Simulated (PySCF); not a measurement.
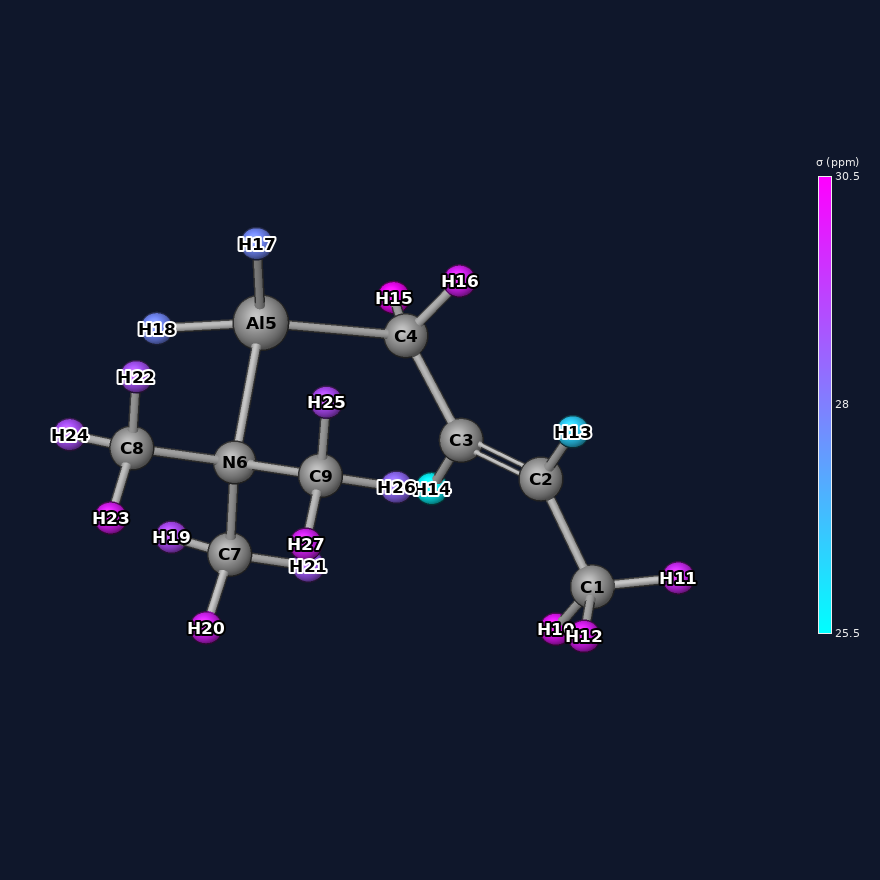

Atoms are coloured by their isotropic NMR shieldings (H only, the others grey). Computed geometry: GFN2-xTB optimisation. No frequency run is at hand to confirm it as a minimum. Properties computed with GIAO PBE0/pcSseg-1 NMR shielding, non-relativistic, gas phase (PySCF 2.14.0).

List the isotropic NMR shieldings of the H atoms.

```tsv
atom	σ (ppm)
H10	30.07
H11	29.68
H12	29.94
H13	26.37
H14	25.64
H15	30.38
H16	29.86
H17	27.78
H18	27.77
H19	29.02
H20	29.85
H21	28.74
H22	28.86
H23	29.91
H24	28.91
H25	29.02
H26	28.38
H27	29.84
```

The geometry is semi-empirical. Around Al such bond lengths and angles can be off by a tenth of an ångström or more and by several degrees, and values that hang on the shape move with them.

Time and hardware: the PBE0/pcSseg-1 NMR shielding run behind this (27 atoms in its input) took 70 s of wall time on one thread of Arm Neoverse V2, with a peak memory of 1.2 GiB. The host was shared with other jobs, which can slow a run.
